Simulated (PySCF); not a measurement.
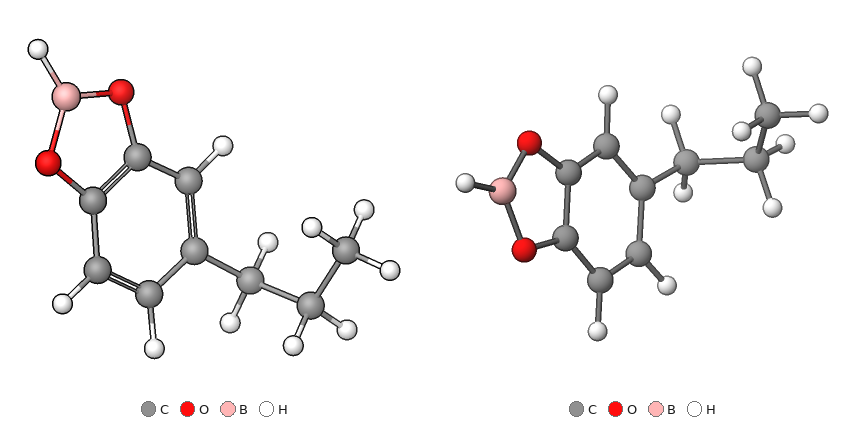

Both panels show the same species.

The computed structure is the end point of a PBE0-D3(BJ)/def2-SVP optimisation. No frequency run is at hand to confirm it as a minimum.

Describe the molecule.

It has 23 atoms: 9 carbon, 11 hydrogen, 1 boron and 2 oxygen (C₉H₁₁BO₂). As SMILES it reads `CCCc1ccc2c(c1)OBO2`. Independent rings (smallest set): 1 of 5 members, 1 of 6 members, 1 of them aromatic. Among its groups: B–H bond. The point group is C1. Coordination: 3 C tetrahedral; 6 C trigonal planar; 2 O bent; 1 B trigonal planar.

More results for the same structure follow; atom numbers are the same in all pictures, views and colours differ.

### Geometry

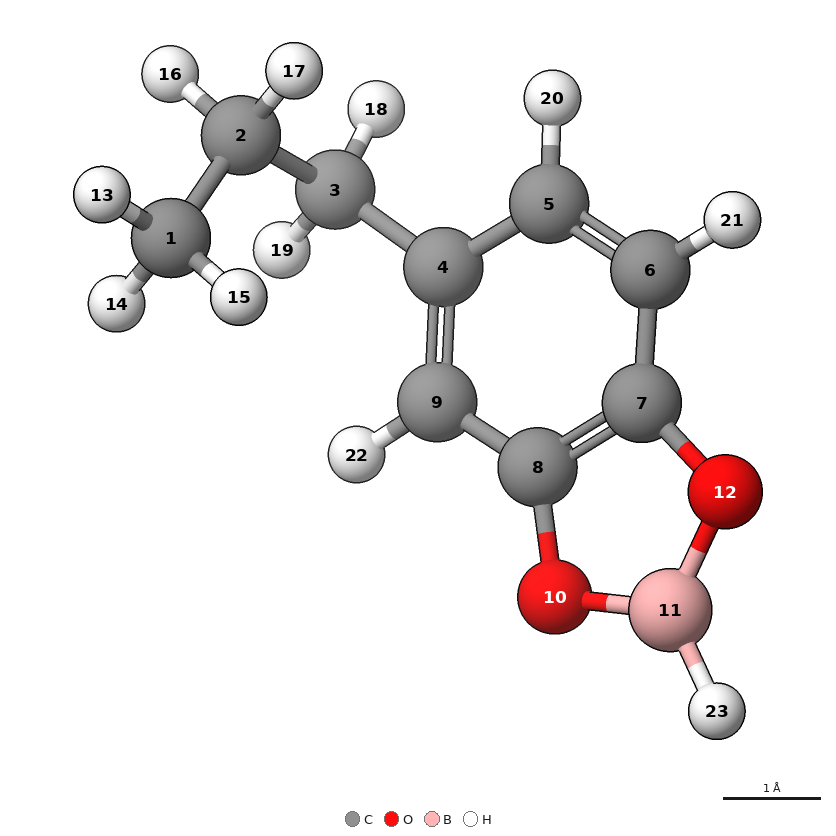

The atoms are numbered. No frequency run is at hand to confirm it as a minimum.

List the bonds and their lengths. Leave out bonds to hydrogen.

| bond | length (Å) | order |
| --- | --- | --- |
| C1–C2 | 1.520 | single |
| C2–C3 | 1.533 | single |
| C3–C4 | 1.507 | single |
| C4–C5 | 1.405 | aromatic |
| C4–C9 | 1.404 | aromatic |
| C5–C6 | 1.398 | aromatic |
| C6–C7 | 1.383 | aromatic |
| C7–C8 | 1.393 | aromatic |
| C7–O12 | 1.367 | single |
| C8–C9 | 1.383 | aromatic |
| C8–O10 | 1.366 | single |
| O10–B11 | 1.379 | single |
| B11–O12 | 1.378 | single |

### Dipole moment

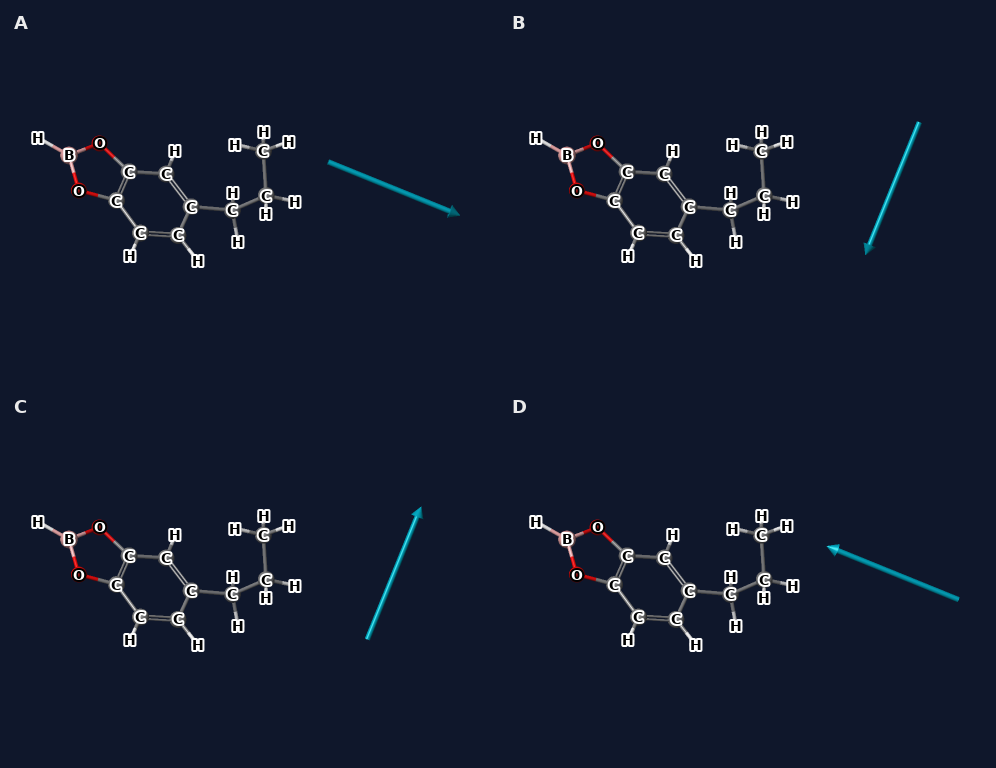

The same molecule four times, each with an arrow. No frequency run is at hand to confirm it as a minimum. Properties computed with PBE0/pcSseg-1 in water (IEF-PCM) (PySCF 2.14.0).

Which arrow points along the dipole moment, from the negative to the positive end?

Answer. A. The dipole moment is 2.35 D.

### Ring current

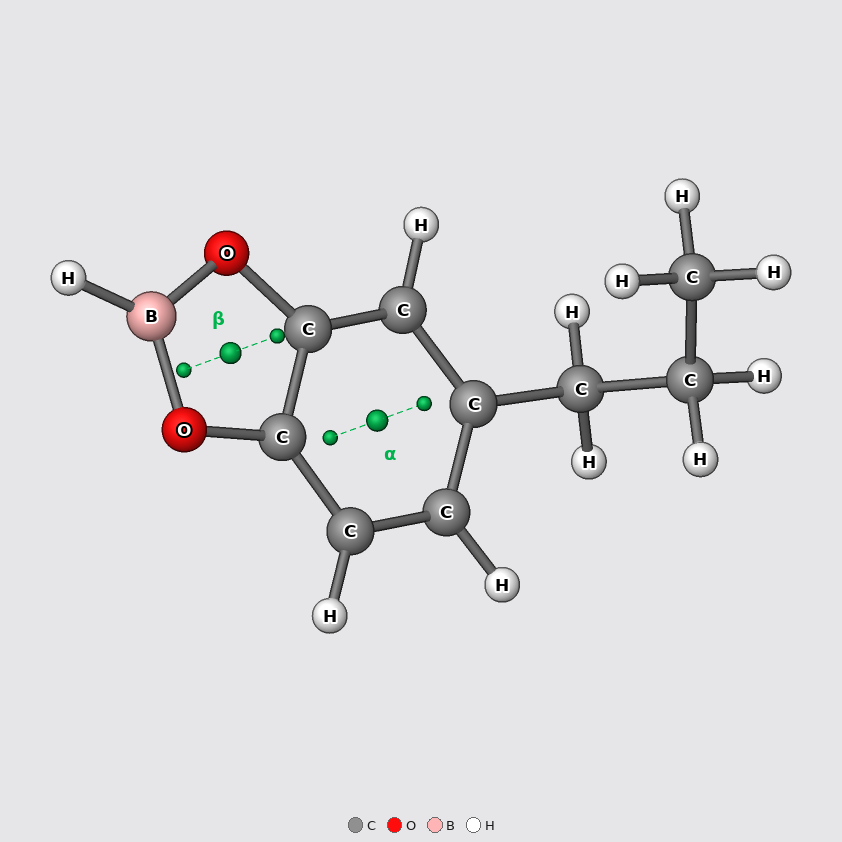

The small points mark where nucleus-independent chemical shifts (NICS) were computed: at the centre of each lettered ring and 1 Å above and below it. No frequency run is at hand to confirm it as a minimum. Level of theory: GIAO PBE0/pcSseg-1 NMR shielding, non-relativistic, IEF-PCM water (PySCF 2.14.0).

Give NICS(0), NICS(1) and the out-of-plane component NICS(1)zz for each ring (means of the two sides).

```json
{"ring": "α", "members": "C6", "NICS(0)": "−10.7", "NICS(1)": "−11.5", "NICS(1)zz": "−27.8"}
{"ring": "β", "members": "C2BO2", "NICS(0)": "−6.3", "NICS(1)": "−5.5", "NICS(1)zz": "−12.0"}
```

Values in ppm.

What do the values say about the ring currents?

Answer. Ring α: diatropic, as in an aromatic ring. NICS is one index among several.

### NMR shielding

The questions are on isotropic NMR shieldings of the H atoms. No frequency run is at hand to confirm it as a minimum. Method: GIAO PBE0/pcSseg-1 NMR shielding, non-relativistic, IEF-PCM water (PySCF 2.14.0).

Which H atom is the most shielded (lowest chemical shift)?

Answer. H15 (30.68 ppm).

Which H atom is the least shielded (highest chemical shift)?

Answer. H21 (23.55 ppm).

How wide is the range of H shifts?

Answer. 7.13 ppm.

List the isotropic NMR shieldings of the H atoms.

| atom | σ (ppm) |
| --- | --- |
| H13 | 30.29 |
| H14 | 30.54 |
| H15 | 30.68 |
| H16 | 29.48 |
| H17 | 29.86 |
| H18 | 28.17 |
| H19 | 28.91 |
| H20 | 23.78 |
| H21 | 23.55 |
| H22 | 23.74 |
| H23 | 26.29 |

Wall time of the runs with 23 atoms in the input: PBE0/pcSseg-1 NMR shielding, 99 s; PBE0-D3(BJ)/def2-SVP geometry optimisation, 6.8 min. They ran on one thread (processor not recorded). The times give a sense of scale, and aren't a controlled comparison.
